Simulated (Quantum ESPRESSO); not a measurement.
# ZnSe (zinc blende type): gap and tunnelling decay against the lattice constant, part 3 of 4

Aim: the equilibrium lattice constant of ZnSe (zinc blende type), and how gap and tunnelling decay along [001] change around it.

Quantum ESPRESSO 7.5; plane-wave DFT, PBE, GBRV ultrasoft pseudopotentials.

So far: Set-up; Ground state, a = 5.396 Å; Complex bands with pwcond.x, a = 5.396 Å; Self-consistent run, a = 5.482 Å; Complex band structure, a = 5.482 Å.

**6. Ground state, a = 5.568 Å**

Input file a2.scf.in:

```
&control
  prefix = 'a2.scf'
  outdir = './out'
  pseudo_dir = './pseudo'
  calculation = 'scf'
  tprnfor = .true.
/
&system
  ibrav = 0
  nat = 4
  ntyp = 2
  ecutwfc = 40
  ecutrho = 200
  occupations = 'fixed'
  nbnd = 30
/
&electrons
  conv_thr = 1e-09
  mixing_beta = 0.6
  electron_maxstep = 120
/
ATOMIC_SPECIES
  Zn  65.3800  zn_pbe_v1.uspp.F.UPF
  Se  78.9710  se_pbe_v1.uspp.F.UPF
CELL_PARAMETERS angstrom
  3.93717055764670 0.00000000000000 0.00000000000000
  0.00000000000000 3.93717055764670 0.00000000000000
  0.00000000000000 0.00000000000000 5.56800000000000
ATOMIC_POSITIONS crystal
  Zn  0.000000000000 0.000000000000 0.000000000000
  Se  0.500000000000 0.000000000000 0.250000000000
  Zn  0.500000000000 0.500000000000 0.500000000000
  Se  0.000000000000 0.500000000000 0.750000000000
K_POINTS automatic
  6 6 6 0 0 0
```

Started as:

```sh
$ OMP_NUM_THREADS=1 mpirun -n 4 pw.x -nk 4 -in a2.scf.in > a2.scf.out
```

The log of the run:

```text
[banner, memory and clock lines left out]
Program PWSCF v.7.5 starts
[...]
Message from routine setup:
[...]
number of electrons       =        52.00
     number of Kohn-Sham states=           30
     kinetic-energy cutoff     =      40.0000  Ry
     charge density cutoff     =     200.0000  Ry
[...]
number of k points=    40
[...]
Dense  grid:    27739 G-vectors     FFT dimensions: (  36,  36,  48)
[...]
Starting wfcs are   34 randomized atomic wfcs
[...]
estimated scf accuracy    <       0.14646172 Ry
[...]
estimated scf accuracy    <       0.07203866 Ry
[...]
estimated scf accuracy    <       0.00252325 Ry
[...]
estimated scf accuracy    <       0.00024260 Ry
[...]
estimated scf accuracy    <       0.00000398 Ry
[...]
estimated scf accuracy    <       0.00000336 Ry
[...]
estimated scf accuracy    <       0.00000005 Ry
[...]
estimated scf accuracy    <          6.6E-09 Ry
[...]
estimated scf accuracy    <          2.7E-09 Ry
[...]
highest occupied, lowest unoccupied level (ev):     7.0869    8.5849
!    total energy              =   -1010.50805387 Ry
     estimated scf accuracy    <          2.4E-10 Ry
[...]
one-electron contribution =    -927.48870171 Ry
     hartree contribution      =     477.53395729 Ry
     xc contribution           =    -144.00407437 Ry
     ewald contribution        =    -416.54923507 Ry
     convergence has been achieved in  10 iterations
[...]
Total force =     0.000000     Total SCF correction =     0.000002
[...]
```

Wall time 18 s (4 MPI ranks of Arm Neoverse V1, shared host); peak memory 0.37 GiB.

Numbers from this step:

| Quantity | Value |
| --- | --- |
| free energy | -13748.6625 eV |
| valence top, on the run's zero | 7.087 eV |
| conduction bottom, on the run's zero | 8.585 eV |
| gap by band count | 1.498 eV |

The run needed 10 iterations to bring the estimated error under 1e-09 Ry.

**7. Complex bands with pwcond.x, a = 5.568 Å**

Input file a2.cbs.in:

```
&inputcond
  outdir = './out'
  prefixl = 'a2.scf'
  band_file = 'a2.cbs'
  ikind = 0
  ewind = 4.0
  epsproj = 1e-05
  nz1 = 7
  energy0 = 3.5
  denergy = -0.1
/
3
  0.00000000 0.00000000 1.00000000
  0.50000000 0.00000000 1.00000000
  0.50000000 0.50000000 1.00000000
46
```

Started as:

```sh
$ OMP_NUM_THREADS=1 mpirun -n 4 pwcond.x -in a2.cbs.in > a2.cbs.out
```

The log of the run:

```text
[banner, memory and clock lines left out]
Program PWCOND v.7.5 starts
[citation notice left out]

[...]
./out/a2.scf.save/

     IMPORTANT: XC functional enforced from input :
     Exchange-correlation= PBE
                           (   1   4   3   4   0   0   0)
     Any further DFT definition will be discarded
     Please, verify this is what you really want

     Reading collected, re-writing distributed wavefunctions

===== INPUT FILE containing the left lead =====

     GEOMETRY:

     lattice parameter (alat)  =       7.4402  a.u.
[...]
Left moving states:
   k1(2pi/a)   k2(2pi/a)   E-Ef (eV)
  -0.3164150   0.0000000   3.4000000
  -0.3623998   0.0000000   3.4000000
[... further energies and points left out ...]
---  E-Ef =   -0.9000000  k =    0.5000000   0.5000000
---  ie =         45  ik =          3
 Nchannels of the left tip =            0
 Right moving states:
   k1(2pi/a)   k2(2pi/a)   E-Ef (eV)
 Left moving states:
   k1(2pi/a)   k2(2pi/a)   E-Ef (eV)

---  E-Ef =   -1.0000000  k =    0.5000000   0.5000000
---  ie =         46  ik =          3
 Nchannels of the left tip =            0
 Right moving states:
   k1(2pi/a)   k2(2pi/a)   E-Ef (eV)
 Left moving states:
   k1(2pi/a)   k2(2pi/a)   E-Ef (eV)

[...]
```

Elapsed: 3.7 min, on 4 MPI ranks; peak memory 0.33 GiB.

Read from the output:

```
peak of the smallest κ at the zone centre : 0.103 Å⁻¹
energy of the peak at the zone centre     : 0.7 eV
peak of the smallest κ at (1/2, 0)        : 0.242 Å⁻¹
```

**8. Self-consistent run, a = 5.654 Å**

a3.scf.in is the input of step 6 with these lines changed:

```diff
@@ -1,3 +1,3 @@
 &control
-  prefix = 'a2.scf'
+  prefix = 'a3.scf'
   outdir = './out'
@@ -25,5 +25,5 @@
 CELL_PARAMETERS angstrom
-  3.93717055764670 0.00000000000000 0.00000000000000
-  0.00000000000000 3.93717055764670 0.00000000000000
-  0.00000000000000 0.00000000000000 5.56800000000000
+  3.99798174082874 0.00000000000000 0.00000000000000
+  0.00000000000000 3.99798174082874 0.00000000000000
+  0.00000000000000 0.00000000000000 5.65400000000000
 ATOMIC_POSITIONS crystal
```

Started as:

```sh
$ OMP_NUM_THREADS=1 mpirun -n 4 pw.x -nk 4 -in a3.scf.in > a3.scf.out
```

The log of the run:

```text
[banner, memory and clock lines left out]
Program PWSCF v.7.5 starts
[...]
Message from routine setup:
[...]
number of electrons       =        52.00
     number of Kohn-Sham states=           30
     kinetic-energy cutoff     =      40.0000  Ry
     charge density cutoff     =     200.0000  Ry
[...]
number of k points=    40
[...]
Dense  grid:    28933 G-vectors     FFT dimensions: (  36,  36,  50)
[...]
Starting wfcs are   34 randomized atomic wfcs
[...]
estimated scf accuracy    <       0.14635823 Ry
[...]
estimated scf accuracy    <       0.06900982 Ry
[...]
estimated scf accuracy    <       0.00260203 Ry
[...]
estimated scf accuracy    <       0.00024911 Ry
[...]
estimated scf accuracy    <       0.00000554 Ry
[...]
estimated scf accuracy    <       0.00000326 Ry
[...]
estimated scf accuracy    <       0.00000023 Ry
[...]
estimated scf accuracy    <       0.00000017 Ry
[...]
estimated scf accuracy    <          4.4E-09 Ry
[...]
estimated scf accuracy    <          1.0E-09 Ry
[...]
highest occupied, lowest unoccupied level (ev):     6.4535    7.7634
!    total energy              =   -1010.51625779 Ry
     estimated scf accuracy    <          5.1E-11 Ry
[...]
one-electron contribution =    -938.38809746 Ry
     hartree contribution      =     482.00516279 Ry
     xc contribution           =    -143.91999788 Ry
     ewald contribution        =    -410.21332524 Ry
     convergence has been achieved in  11 iterations
[...]
Total force =     0.000000     Total SCF correction =     0.000001
[...]
```

It took 17 s on 4 MPI ranks; peak memory 0.38 GiB.

Read from the output:

```
free energy                          : -13748.7741 eV
valence top, on the run's zero       : 6.453 eV
conduction bottom, on the run's zero : 7.763 eV
gap by band count                    : 1.310 eV
```

**9. Complex bands with pwcond.x, a = 5.654 Å**

a3.cbs.in is the input of step 7 with these lines changed:

```diff
@@ -2,4 +2,4 @@
   outdir = './out'
-  prefixl = 'a2.scf'
-  band_file = 'a2.cbs'
+  prefixl = 'a3.scf'
+  band_file = 'a3.cbs'
   ikind = 0
```

Started as:

```sh
$ OMP_NUM_THREADS=1 mpirun -n 4 pwcond.x -in a3.cbs.in > a3.cbs.out
```

The log of the run:

```text
[banner, memory and clock lines left out]
Program PWCOND v.7.5 starts
[citation notice left out]

[...]
./out/a3.scf.save/

     IMPORTANT: XC functional enforced from input :
     Exchange-correlation= PBE
                           (   1   4   3   4   0   0   0)
     Any further DFT definition will be discarded
     Please, verify this is what you really want

     Reading collected, re-writing distributed wavefunctions

===== INPUT FILE containing the left lead =====

     GEOMETRY:

     lattice parameter (alat)  =       7.5551  a.u.
[...]
Left moving states:
   k1(2pi/a)   k2(2pi/a)   E-Ef (eV)
  -0.3309590  -0.0000000   3.4000000
  -0.3489969  -0.0000000   3.4000000
[... further energies and points left out ...]
---  E-Ef =   -0.9000000  k =    0.5000000   0.5000000
---  ie =         45  ik =          3
 Nchannels of the left tip =            0
 Right moving states:
   k1(2pi/a)   k2(2pi/a)   E-Ef (eV)
 Left moving states:
   k1(2pi/a)   k2(2pi/a)   E-Ef (eV)

---  E-Ef =   -1.0000000  k =    0.5000000   0.5000000
---  ie =         46  ik =          3
 Nchannels of the left tip =            0
 Right moving states:
   k1(2pi/a)   k2(2pi/a)   E-Ef (eV)
 Left moving states:
   k1(2pi/a)   k2(2pi/a)   E-Ef (eV)

[...]
```

Run time: 4 min. Hardware: 4 MPI ranks; peak memory 0.34 GiB; 16 min of CPU time.

Numbers from this step:

* peak of the smallest κ at the zone centre: 0.092 Å⁻¹
* energy of the peak at the zone centre: 0.6 eV
* peak of the smallest κ at (1/2, 0): 0.24 Å⁻¹

**10. Self-consistent run, a = 5.74 Å**

a4.scf.in is the input of step 8 with these lines changed:

```diff
@@ -1,3 +1,3 @@
 &control
-  prefix = 'a3.scf'
+  prefix = 'a4.scf'
   outdir = './out'
@@ -25,5 +25,5 @@
 CELL_PARAMETERS angstrom
-  3.99798174082874 0.00000000000000 0.00000000000000
-  0.00000000000000 3.99798174082874 0.00000000000000
-  0.00000000000000 0.00000000000000 5.65400000000000
+  4.05879292401078 0.00000000000000 0.00000000000000
+  0.00000000000000 4.05879292401078 0.00000000000000
+  0.00000000000000 0.00000000000000 5.74000000000000
 ATOMIC_POSITIONS crystal
```

Started as:

```sh
$ OMP_NUM_THREADS=1 mpirun -n 4 pw.x -nk 4 -in a4.scf.in > a4.scf.out
```

The log of the run:

```text
[banner, memory and clock lines left out]
Program PWSCF v.7.5 starts
[...]
Message from routine setup:
[...]
number of electrons       =        52.00
     number of Kohn-Sham states=           30
     kinetic-energy cutoff     =      40.0000  Ry
     charge density cutoff     =     200.0000  Ry
[...]
number of k points=    40
[...]
Dense  grid:    30637 G-vectors     FFT dimensions: (  36,  36,  50)
[...]
Starting wfcs are   34 randomized atomic wfcs
[...]
estimated scf accuracy    <       0.14802902 Ry
[...]
estimated scf accuracy    <       0.06771797 Ry
[...]
estimated scf accuracy    <       0.00264176 Ry
[...]
estimated scf accuracy    <       0.00025739 Ry
[...]
estimated scf accuracy    <       0.00000623 Ry
[...]
estimated scf accuracy    <       0.00000256 Ry
[...]
estimated scf accuracy    <       0.00000062 Ry
[...]
estimated scf accuracy    <          3.5E-09 Ry
[...]
estimated scf accuracy    <          5.1E-09 Ry
[...]
estimated scf accuracy    <          1.0E-09 Ry
[...]
highest occupied, lowest unoccupied level (ev):     5.8614    6.9925
!    total energy              =   -1010.51867915 Ry
     estimated scf accuracy    <          1.3E-10 Ry
[...]
one-electron contribution =    -948.97683212 Ry
     hartree contribution      =     486.36697852 Ry
     xc contribution           =    -143.84155363 Ry
     ewald contribution        =    -404.06727193 Ry
     convergence has been achieved in  11 iterations
[...]
Total force =     0.000000     Total SCF correction =     0.000001
[...]
```

The job ended after 19 s (4 MPI ranks; peak memory 0.38 GiB).

Read from the output:

```
free energy                          : -13748.8070 eV
valence top, on the run's zero       : 5.861 eV
conduction bottom, on the run's zero : 6.993 eV
gap by band count                    : 1.131 eV
```

**11. Complex bands with pwcond.x, a = 5.74 Å**

a4.cbs.in is the input of step 9 with these lines changed:

```diff
@@ -2,4 +2,4 @@
   outdir = './out'
-  prefixl = 'a3.scf'
-  band_file = 'a3.cbs'
+  prefixl = 'a4.scf'
+  band_file = 'a4.cbs'
   ikind = 0
```

Started as:

```sh
$ OMP_NUM_THREADS=1 mpirun -n 4 pwcond.x -in a4.cbs.in > a4.cbs.out
```

The log of the run:

```text
[banner, memory and clock lines left out]
Program PWCOND v.7.5 starts
[citation notice left out]

[...]
./out/a4.scf.save/

     IMPORTANT: XC functional enforced from input :
     Exchange-correlation= PBE
                           (   1   4   3   4   0   0   0)
     Any further DFT definition will be discarded
     Please, verify this is what you really want

     Reading collected, re-writing distributed wavefunctions

===== INPUT FILE containing the left lead =====

     GEOMETRY:

     lattice parameter (alat)  =       7.6700  a.u.
[...]
Left moving states:
   k1(2pi/a)   k2(2pi/a)   E-Ef (eV)
  -0.2986282  -0.0000000   3.4000000
  -0.3842806   0.0000000   3.4000000
[... further energies and points left out ...]
---  E-Ef =   -0.9000000  k =    0.5000000   0.5000000
---  ie =         45  ik =          3
 Nchannels of the left tip =            0
 Right moving states:
   k1(2pi/a)   k2(2pi/a)   E-Ef (eV)
 Left moving states:
   k1(2pi/a)   k2(2pi/a)   E-Ef (eV)

---  E-Ef =   -1.0000000  k =    0.5000000   0.5000000
---  ie =         46  ik =          3
 Nchannels of the left tip =            0
 Right moving states:
   k1(2pi/a)   k2(2pi/a)   E-Ef (eV)
 Left moving states:
   k1(2pi/a)   k2(2pi/a)   E-Ef (eV)

[...]
```

Elapsed: 4.2 min, on 4 MPI ranks; peak memory 0.34 GiB; 17 min of CPU time.

This step gave:

- peak of the smallest κ at the zone centre: 0.082 Å⁻¹
- peak of the smallest κ at (1/2, 0): 0.237 Å⁻¹

K across = (0, 0) in the cell's reciprocal vectors; values within 0.0025 1/Å of each other count once, columns are sorted by size at each energy, a dash where no further value was kept. Im kz of the slowest decaying states against energy, zero at the highest filled level of the SCF mesh:

| energy (eV) | decay 1 (Å⁻¹) | decay 2 (Å⁻¹) | decay 3 (Å⁻¹) |
| --- | --- | --- | --- |
| -1.0000 | 1.04 | 1.09 | 1.50 |
| -0.8000 | 0.991 | 1.07 | 1.49 |
| -0.5000 | 0.937 | 1.03 | 1.47 |
| -0.3000 | 0.905 | 1 | 1.46 |
| 0.0000 | 0.007 | 0.86 | - |
| 0.2000 | 0.063 | 0.176 | 0.832 |
| 0.5000 | 0.081 | 0.266 | 0.791 |
| 0.7000 | 0.079 | 0.305 | 0.765 |
| 1.0000 | 0.052 | 0.347 | 0.728 |
| 1.2000 | 0.368 | 0.712 | 1.38 |
| 1.5000 | 0.392 | 0.658 | 1.36 |
| 1.7000 | 0.404 | 0.619 | 1.34 |
| 2.0000 | 0.417 | 0.557 | 1.32 |
| 2.2000 | 0.422 | 0.511 | 1.31 |
| 2.5000 | 0.426 | 0.432 | 1.29 |
| 2.7000 | 0.369 | 0.426 | 1.27 |
| 3.0000 | 0.151 | 0.311 | 0.423 |
| 3.2000 | 0.24 | 0.419 | 1.24 |
| 3.5000 | 0.408 | 1.22 | 1.75 |

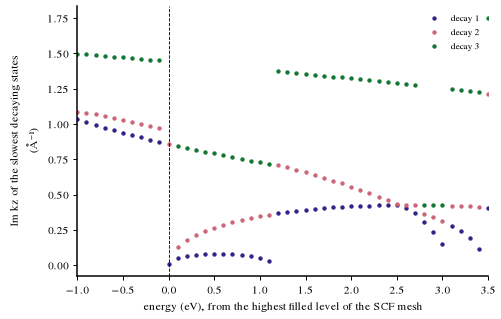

Im kz of the slowest decaying states against energy.

**12. Ground state, a = 5.826 Å**

a5.scf.in is the input of step 10 with these lines changed:

```diff
@@ -1,3 +1,3 @@
 &control
-  prefix = 'a4.scf'
+  prefix = 'a5.scf'
   outdir = './out'
@@ -25,5 +25,5 @@
 CELL_PARAMETERS angstrom
-  4.05879292401078 0.00000000000000 0.00000000000000
-  0.00000000000000 4.05879292401078 0.00000000000000
-  0.00000000000000 0.00000000000000 5.74000000000000
+  4.11960410719283 0.00000000000000 0.00000000000000
+  0.00000000000000 4.11960410719283 0.00000000000000
+  0.00000000000000 0.00000000000000 5.82600000000000
 ATOMIC_POSITIONS crystal
```

Started as:

```sh
$ OMP_NUM_THREADS=1 mpirun -n 4 pw.x -nk 4 -in a5.scf.in > a5.scf.out
```

The log of the run:

```text
[banner, memory and clock lines left out]
Program PWSCF v.7.5 starts
[...]
Message from routine setup:
[...]
number of electrons       =        52.00
     number of Kohn-Sham states=           30
     kinetic-energy cutoff     =      40.0000  Ry
     charge density cutoff     =     200.0000  Ry
[...]
number of k points=    40
[...]
Dense  grid:    32029 G-vectors     FFT dimensions: (  36,  36,  50)
[...]
Starting wfcs are   34 randomized atomic wfcs
[...]
estimated scf accuracy    <       0.15127406 Ry
[...]
estimated scf accuracy    <       0.06767230 Ry
[...]
estimated scf accuracy    <       0.00264319 Ry
[...]
estimated scf accuracy    <       0.00027024 Ry
[...]
estimated scf accuracy    <       0.00000467 Ry
[...]
estimated scf accuracy    <       0.00000084 Ry
[...]
estimated scf accuracy    <       0.00000028 Ry
[...]
estimated scf accuracy    <       0.00000009 Ry
[...]
estimated scf accuracy    <          4.3E-09 Ry
[...]
estimated scf accuracy    <          3.5E-09 Ry
[...]
highest occupied, lowest unoccupied level (ev):     5.3078    6.2693
!    total energy              =   -1010.51616178 Ry
     estimated scf accuracy    <          7.8E-11 Ry
[...]
one-electron contribution =    -959.26930126 Ry
     hartree contribution      =     490.62409305 Ry
     xc contribution           =    -143.76828606 Ry
     ewald contribution        =    -398.10266750 Ry
     convergence has been achieved in  11 iterations
[...]
Total force =     0.000000     Total SCF correction =     0.000003
[...]
```

It took 18 s on 4 MPI ranks; peak memory 0.39 GiB.

This step gave:

| Item | Value |
| --- | --- |
| free energy | -13748.7728 eV |
| valence top, on the run's zero | 5.308 eV |
| conduction bottom, on the run's zero | 6.269 eV |
| gap by band count | 0.9615 eV |

**13. Complex band structure, a = 5.826 Å**

a5.cbs.in is the input of step 11 with these lines changed:

```diff
@@ -2,4 +2,4 @@
   outdir = './out'
-  prefixl = 'a4.scf'
-  band_file = 'a4.cbs'
+  prefixl = 'a5.scf'
+  band_file = 'a5.cbs'
   ikind = 0
```

Started as:

```sh
$ OMP_NUM_THREADS=1 mpirun -n 4 pwcond.x -in a5.cbs.in > a5.cbs.out
```

The log of the run:

```text
[banner, memory and clock lines left out]
Program PWCOND v.7.5 starts
[citation notice left out]

[...]
./out/a5.scf.save/

     IMPORTANT: XC functional enforced from input :
     Exchange-correlation= PBE
                           (   1   4   3   4   0   0   0)
     Any further DFT definition will be discarded
     Please, verify this is what you really want

     Reading collected, re-writing distributed wavefunctions

===== INPUT FILE containing the left lead =====

     GEOMETRY:

     lattice parameter (alat)  =       7.7849  a.u.
[...]
Left moving states:
   k1(2pi/a)   k2(2pi/a)   E-Ef (eV)
  -0.2655388   0.0000000   3.4000000
  -0.4235853  -0.0000000   3.4000000
[... further energies and points left out ...]
---  E-Ef =   -0.9000000  k =    0.5000000   0.5000000
---  ie =         45  ik =          3
 Nchannels of the left tip =            0
 Right moving states:
   k1(2pi/a)   k2(2pi/a)   E-Ef (eV)
 Left moving states:
   k1(2pi/a)   k2(2pi/a)   E-Ef (eV)

---  E-Ef =   -1.0000000  k =    0.5000000   0.5000000
---  ie =         46  ik =          3
 Nchannels of the left tip =            0
 Right moving states:
   k1(2pi/a)   k2(2pi/a)   E-Ef (eV)
 Left moving states:
   k1(2pi/a)   k2(2pi/a)   E-Ef (eV)

[...]
```

It took 4.4 min on 4 MPI ranks; peak memory 0.35 GiB; 18 min of CPU time.

This step gave:

* peak of the smallest κ at the zone centre: 0.071 Å⁻¹
* energy of the peak at the zone centre: 0.4 eV
* peak of the smallest κ at (1/2, 0): 0.234 Å⁻¹

**14. Ground state, a = 5.912 Å**

a6.scf.in is the input of step 12 with these lines changed:

```diff
@@ -1,3 +1,3 @@
 &control
-  prefix = 'a5.scf'
+  prefix = 'a6.scf'
   outdir = './out'
@@ -25,5 +25,5 @@
 CELL_PARAMETERS angstrom
-  4.11960410719283 0.00000000000000 0.00000000000000
-  0.00000000000000 4.11960410719283 0.00000000000000
-  0.00000000000000 0.00000000000000 5.82600000000000
+  4.18041529037487 0.00000000000000 0.00000000000000
+  0.00000000000000 4.18041529037487 0.00000000000000
+  0.00000000000000 0.00000000000000 5.91200000000000
 ATOMIC_POSITIONS crystal
```

Started as:

```sh
$ OMP_NUM_THREADS=1 mpirun -n 4 pw.x -nk 4 -in a6.scf.in > a6.scf.out
```

The log of the run:

```text
[banner, memory and clock lines left out]
Program PWSCF v.7.5 starts
[...]
Message from routine setup:
[...]
number of electrons       =        52.00
     number of Kohn-Sham states=           30
     kinetic-energy cutoff     =      40.0000  Ry
     charge density cutoff     =     200.0000  Ry
[...]
number of k points=    40
[...]
Dense  grid:    33295 G-vectors     FFT dimensions: (  36,  36,  54)
[...]
Starting wfcs are   34 randomized atomic wfcs
[...]
estimated scf accuracy    <       0.15557610 Ry
[...]
estimated scf accuracy    <       0.06878601 Ry
[...]
estimated scf accuracy    <       0.00264506 Ry
[...]
estimated scf accuracy    <       0.00028366 Ry
[...]
estimated scf accuracy    <       0.00000422 Ry
[...]
estimated scf accuracy    <       0.00000031 Ry
[...]
estimated scf accuracy    <       0.00000009 Ry
[...]
estimated scf accuracy    <       0.00000004 Ry
[...]
estimated scf accuracy    <          1.9E-09 Ry
[...]
highest occupied, lowest unoccupied level (ev):     4.7898    5.5908
!    total energy              =   -1010.50943807 Ry
     estimated scf accuracy    <          8.7E-10 Ry
[...]
one-electron contribution =    -969.27809298 Ry
     hartree contribution      =     494.77990366 Ry
     xc contribution           =    -143.69965523 Ry
     ewald contribution        =    -392.31159352 Ry
     convergence has been achieved in  10 iterations
[...]
Total force =     0.000000     Total SCF correction =     0.000004
[...]
```

Elapsed: 18 s, on 4 MPI ranks; peak memory 0.41 GiB; 71 s of CPU time.

This step gave:

```
free energy                          : -13748.6813 eV
valence top, on the run's zero       : 4.790 eV
conduction bottom, on the run's zero : 5.591 eV
gap by band count                    : 0.8009 eV
```

(Continued in part 4 of 4.)

[Logs are printed without paths, hosts, clocks, repeated set-up lines and the standing remarks that a program may print on its own settings, such as how far it seeks lower states.]

[Hosts, paths, dates, database ids (printed as entryN), source tags and the programs' standing remarks are cut or masked in the printed files.]

[Maps of the electrostatic potential energy from the unnamed code leave out the sawtooth potential of an applied field or a dipole correction, so their vacuum need not be flat; planar profiles and work functions include it.]
